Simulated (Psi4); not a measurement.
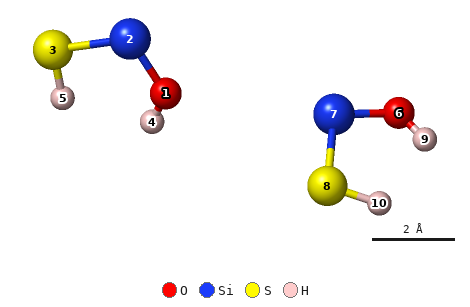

The structure as given in the input (ball-and-stick view, seen at a tilt; atoms are numbered from 1 in the order of the input). Bond lengths as drawn: H–O 0.96 Å, H–S 1.35 Å, O–Si 1.65 Å and S–Si 2.18 Å.

**Interaction calculation of Si₂H₄S₂O₂ (part 1 of 2)**

- system: Si₂H₄S₂O₂
- method: r2SCAN/aug-cc-pVDZ, RKS (Psi4 1.11)

## The program's output
```
Psi4 1.11 release

  //>>>>>>>>>>>>>>>>>>>>>>>>>>>>>>>>>>>//
  //   ManyBody Setup: N-Body Levels 2 //
  //<<<<<<<<<<<<<<<<<<<<<<<<<<<<<<<<<<<//

    Model chemistry "(auto)" (§A):          3
        Number of 1-body computations:      2 (nocp: 0, cp: 2, vmfc_compute: 0)
        Number of 2-body computations:      1 (nocp: 0, cp: 1, vmfc_compute: 0)

    -----------------------------------------------------------------------
                               Psi4 1.11 release

    h
    h
    h

    -----------------------------------------------------------------------

    Memory:     1.5 GiB
    Threads:    1
                ecpint, einsums, f̶o̶r̶t̶e̶, gauxc, gcp, g̶d̶m̶a̶, geometric, g̶p̶u̶_̶d̶f̶c̶c̶,
                i̶n̶t̶e̶g̶r̶a̶t̶o̶r̶x̶x̶, i̶p̶i̶, libefp, m̶d̶i̶, m̶p̶2̶d̶, m̶r̶c̶c̶, ooo,
                o̶p̶e̶n̶f̶e̶r̶m̶i̶o̶n̶p̶s̶i̶4̶, pcmsolver, p̶s̶i̶4̶f̶o̶c̶k̶c̶i̶, p̶s̶i̶x̶a̶s̶,
                p̶y̶e̶i̶n̶s̶u̶m̶s̶, r̶e̶s̶p̶, s̶i̶m̶i̶n̶t̶, s̶n̶s̶m̶p̶2̶,
                v̶2̶r̶d̶m̶_̶c̶a̶s̶s̶c̶f̶

   => Loading Basis Set <=

    Name: AUG-CC-PVDZ
    Role: ORBITAL
    Keyword: BASIS

         ---------------------------------------------------------
                                   SCF
                              RKS Reference
                        1 Threads,   1525 MiB Core
         ---------------------------------------------------------

  ==> Geometry <==

    Molecular point group: c1
    Full point group: C1

    Geometry (in Bohr), charge = 0, multiplicity = 1:

       Center              X                  Y                   Z               Mass
    ------------   -----------------  -----------------  -----------------  -----------------
      Gh(O)          -2.276477474294    -1.217323775497    -0.599988044833    15.994914619570
      Gh(SI)         -1.826911629048     1.825513231715    -0.134548500133    27.976926534650
      Gh(S)           2.187811524488     2.141664412504     0.696553049844    31.972071174400
      Gh(H)          -0.943653638009    -2.444133976145    -0.489250093881     1.007825032230
      Gh(H)           2.859231216863    -0.305719892577     0.527233589003     1.007825032230
         O           -8.568377300790   -10.298364876863     7.740620566055    15.994914619570
         SI          -6.175719464303    -8.698390458221     6.560392114401    27.976926534650
         S           -5.759885230395   -10.165970664513     2.741746943643    31.972071174400
         H           -9.469436511930   -11.566654565963     6.806132099755     1.007825032230
         H           -7.639879266307   -11.879045191763     2.728972395035     1.007825032230

  Running in c1 symmetry.

  Rotational constants: A =      0.08386  B =      0.00447  C =      0.00440 [cm^-1]
  Rotational constants: A =   2514.19858  B =    133.89532  C =    132.02589 [MHz]
  Nuclear repulsion =  133.931250873363581

  Charge       = 0
  Multiplicity = 1
  Electrons    = 40
  Nalpha       = 20
  Nbeta        = 20

  ==> Algorithm <==

  SCF Algorithm Type is DF.
  DIIS enabled.
  MOM disabled.
  Fractional occupation disabled.
  Guess Type is SAD.
  Energy threshold   = 1.00e-06
  Density threshold  = 1.00e-06
  Integral threshold = 1.00e-12

  ==> Primary Basis <==

  Basis Set: AUG-CC-PVDZ
    Blend: AUG-CC-PVDZ
    Number of shells: 82
    Number of basis functions: 190
    Number of Cartesian functions: 202
    Spherical Harmonics?: true
    Max angular momentum: 2

  ==> DFT Potential <==

   => LibXC <=

    Version 7.1.2

   => Composite Functional: R2SCAN <=

    r2SCAN Meta-GGA XC Functional  (0.1021/acs.jpclett.0c02405)

    Deriv               =              1
    GGA                 =           TRUE
    Meta                =           TRUE

    Exchange Hybrid     =          FALSE
    MP2 Hybrid          =          FALSE

   => Exchange Functionals <=

    1.0000   XC_MGGA_X_R2SCAN

   => Correlation Functionals <=

    1.0000   XC_MGGA_C_R2SCAN

   => LibXC Density Thresholds  <==

    XC_MGGA_C_R2SCAN:  1.00E-15
    XC_MGGA_X_R2SCAN:  1.00E-11

   => Molecular Quadrature <=

    Radial Scheme          =       TREUTLER
    Pruning Scheme         =           NONE
    Nuclear Scheme         =       TREUTLER

    Blocking Scheme        =         OCTREE
    BS radius alpha        =              1
    Pruning alpha          =              1
    Radial Points          =             75
    Spherical Points       =            302
    Total Points           =         219441
    Total Blocks           =           1734
    Max Points             =            256
    Max Functions          =            173
    Weights Tolerance      =       1.00E-15

   => Loading Basis Set <=

    Name: (AUG-CC-PVDZ AUX)
    Role: JKFIT
    Keyword: DF_BASIS_SCF

  ==> Integral Setup <==

  DFHelper Memory: AOs need 0.197 GiB; user supplied 0.197 GiB.
  SCF_SUBTYPE=INCORE selected. In-core MEM_DF algorithm will be used.
  Using in-core AOs.

  ==> MemDFJK: Density-Fitted J/K Matrices <==

    J tasked:                   Yes
    K tasked:                    No
    wK tasked:                   No
    Memory [MiB]:               201
    Algorithm:                 Core
    Schwarz Cutoff:           1E-12
    Mask sparsity (%):      14.7313
    Fitting Condition:        1E-10

   => Auxiliary Basis Set <=

  Basis Set: (AUG-CC-PVDZ AUX)
    Blend: AUG-CC-PVDZ-JKFIT
    Number of shells: 264
    Number of basis functions: 812
    Number of Cartesian functions: 942
    Spherical Harmonics?: true
    Max angular momentum: 3

  Cached 33.3% of DFT collocation blocks in 0.646 [GiB].

  Minimum eigenvalue in the overlap matrix is 8.0807291881E-04.
  Reciprocal condition number of the overlap matrix is 1.0425823674E-04.
    Using symmetric orthogonalization.

  ==> Pre-Iterations <==

  SCF Guess: Superposition of Atomic Densities via on-the-fly atomic UHF (no occupation information).

   -------------------------
    Irrep   Nso     Nmo
   -------------------------
     A        190     190
   -------------------------
    Total     190     190
   -------------------------

  ==> Iterations <==

                           Total Energy        Delta E     RMS |[F,P]|

   @DF-RKS iter SAD:  -763.65495054155735   -7.63655e+02   0.00000e+00
   @DF-RKS iter   1:  -763.82193774011330   -1.66987e-01   4.09479e-03 ADIIS/DIIS
   @DF-RKS iter   2:  -762.49366047725869    1.32828e+00   9.30287e-03 ADIIS/DIIS
   @DF-RKS iter   3:  -764.02551027606341   -1.53185e+00   1.37131e-03 ADIIS/DIIS
   @DF-RKS iter   4:  -764.06071303745011   -3.52028e-02   6.98497e-04 ADIIS/DIIS
   @DF-RKS iter   5:  -764.07215856150015   -1.14455e-02   2.16593e-04 ADIIS/DIIS
   @DF-RKS iter   6:  -764.07332855179345   -1.16999e-03   6.16488e-05 DIIS
   @DF-RKS iter   7:  -764.07343087529375   -1.02324e-04   1.55422e-05 DIIS
   @DF-RKS iter   8:  -764.07343692593429   -6.05064e-06   2.77568e-06 DIIS
   @DF-RKS iter   9:  -764.07343712440968   -1.98475e-07   6.45224e-07 DIIS
  Energy and wave function converged.

  ==> Post-Iterations <==

   Electrons on quadrature grid:
      Ntotal   =   40.0000375615 ; deviation = 3.756e-05

    Orbital Energies [Eh]
    ---------------------

    Doubly Occupied:

       1A    -88.564916     2A    -65.895249     3A    -19.007199
       4A     -7.866082     5A     -5.812460     6A     -5.807294
       7A     -5.805379     8A     -5.252717     9A     -3.597381
      10A     -3.595550    11A     -3.590885    12A     -1.000469
      13A     -0.705872    14A     -0.546392    15A     -0.432314
      16A     -0.385916    17A     -0.347249    18A     -0.310188
      19A     -0.262200    20A     -0.231674

    Virtual:

      21A     -0.091868    22A     -0.028091    23A     -0.021951
      24A      0.006157    25A      0.027356    26A      0.044316
      27A      0.048079    28A      0.051834    29A      0.054885
      30A      0.058369    31A      0.063067    32A      0.072506
      33A      0.075504    34A      0.080773    35A      0.083093
      36A      0.101409    37A      0.107299    38A      0.111153
      39A      0.118557    40A      0.123833    41A      0.133931
      42A      0.140295    43A      0.145801    44A      0.152069
      45A      0.156253    46A      0.159176    47A      0.173288
      48A      0.175947    49A      0.189049    50A      0.193800
      51A      0.199197    52A      0.208419    53A      0.222222
      54A      0.228354    55A      0.235469    56A      0.245745
      57A      0.265922    58A      0.277876    59A      0.281662
      60A      0.286567    61A      0.297017    62A      0.312103
      63A      0.321908    64A      0.327172    65A      0.340294
      66A      0.357695    67A      0.358722    68A      0.365431
      69A      0.372764    70A      0.380217    71A      0.384243
      72A      0.388600    73A      0.397912    74A      0.412849
      75A      0.422674    76A      0.426885    77A      0.436209
      78A      0.448003    79A      0.451874    80A      0.465322
      81A      0.471798    82A      0.479502    83A      0.497966
      84A      0.519607    85A      0.528354    86A      0.538217
      87A      0.547505    88A      0.565966    89A      0.569336
      90A      0.593747    91A      0.596881    92A      0.606341
      93A      0.608716    94A      0.621689    95A      0.653790
      96A      0.668562    97A      0.673389    98A      0.692704
      99A      0.707915   100A      0.720750   101A      0.727811
     102A      0.754599   103A      0.758671   104A      0.782090
     105A      0.796110   106A      0.813701   107A      0.835225
     108A      0.861446   109A      0.903275   110A      0.905723
     111A      0.914814   112A      0.936023   113A      0.961198
     114A      0.997593   115A      1.014443   116A      1.043822
     117A      1.054266   118A      1.056249   119A      1.073545
     120A      1.108436   121A      1.110752   122A      1.136919
     123A      1.165259   124A      1.175693   125A      1.179274
     126A      1.207401   127A      1.216784   128A      1.221441
     129A      1.228528   130A      1.279479   131A      1.328785
     132A      1.338971   133A      1.385695   134A      1.413373
     135A      1.424041   136A      1.497706   137A      1.574707
     138A      1.577266   139A      1.650407   140A      1.665685
     141A      1.701995   142A      1.732366   143A      1.800110
     144A      1.822062   145A      1.871644   146A      1.939677
     147A      1.994394   148A      2.038473   149A      2.047564
     150A      2.064830   151A      2.112616   152A      2.122753
     153A      2.142199   154A      2.167969   155A      2.240257
     156A      2.318832   157A      2.390842   158A      2.401155
     159A      2.421931   160A      2.465888   161A      2.470153
     162A      2.643303   163A      2.673124   164A      3.193051
     165A      3.276884   166A      3.323149   167A      3.326950
     168A      3.395873   169A      3.656740   170A      3.859082
     171A      4.041683   172A      4.547204   173A      4.896731
     174A      4.936108   175A      4.992989   176A      5.102227
     177A      5.365632   178A      5.626393   179A      6.108495
     180A      6.758438   181A      6.930135   182A     13.819338
     183A     14.149317   184A     14.659291   185A     20.367526
     186A     20.648887   187A     20.946303   188A     33.526292
     189A    103.610871   190A    137.910103

    Final Occupation by Irrep:
              A
    DOCC [    20 ]
    NA   [    20 ]
    NB   [    20 ]

  @DF-RKS Final Energy:  -764.07343712440968

   => Energetics <=

    Nuclear Repulsion Energy =            133.9312508733635809
    One-Electron Energy =               -1322.4056482843270715
    Two-Electron Energy =                 480.2317427394311835
    DFT Exchange-Correlation Energy =     -55.8307824528773224
    Empirical Dispersion Energy =           0.0000000000000000
    VV10 Nonlocal Energy =                  0.0000000000000000
    Total Energy =                       -764.0734371244096792

Computation Completed

Properties will be evaluated at   0.000000,   0.000000,   0.000000 [a0]

Properties computed using the SCF density matrix

 Multipole Moments:

 ------------------------------------------------------------------------------------
     Multipole            Electronic (a.u.)      Nuclear  (a.u.)        Total (a.u.)
 ------------------------------------------------------------------------------------

 L = 1.  Multiply by 2.5417464519 to convert [e a0] to [Debye]
 Dipole X            :        263.7379559         -264.2745704           -0.5366145
 Dipole Y            :        389.7096536         -390.2656158           -0.5559622
 Dipole Z            :       -207.3160919          207.1735097           -0.1425822
 Magnitude           :                                                    0.7857345

 ------------------------------------------------------------------------------------

	total time  =         47 seconds =       0.78 minutes

    Psi4 run time: 0:00:46.96

    -----------------------------------------------------------------------
                               Psi4 1.11 release

    h
    h
    h

    -----------------------------------------------------------------------

    Memory:     1.5 GiB
    Threads:    1
                ecpint, einsums, f̶o̶r̶t̶e̶, gauxc, gcp, g̶d̶m̶a̶, geometric, g̶p̶u̶_̶d̶f̶c̶c̶,
                i̶n̶t̶e̶g̶r̶a̶t̶o̶r̶x̶x̶, i̶p̶i̶, libefp, m̶d̶i̶, m̶p̶2̶d̶, m̶r̶c̶c̶, ooo,
                o̶p̶e̶n̶f̶e̶r̶m̶i̶o̶n̶p̶s̶i̶4̶, pcmsolver, p̶s̶i̶4̶f̶o̶c̶k̶c̶i̶, p̶s̶i̶x̶a̶s̶,
                p̶y̶e̶i̶n̶s̶u̶m̶s̶, r̶e̶s̶p̶, s̶i̶m̶i̶n̶t̶, s̶n̶s̶m̶p̶2̶,
                v̶2̶r̶d̶m̶_̶c̶a̶s̶s̶c̶f̶

  ==> Geometry <==

    Molecular point group: c1
    Full point group: C1
```

The Psi4 run behind this (10 atoms in its input) took 2.6 min (wall time) on one thread of AMD EPYC 7R43 (Zen 3). Command: `psi4 -i job.dat -o job.out -n 1`. The host was shared with other jobs.
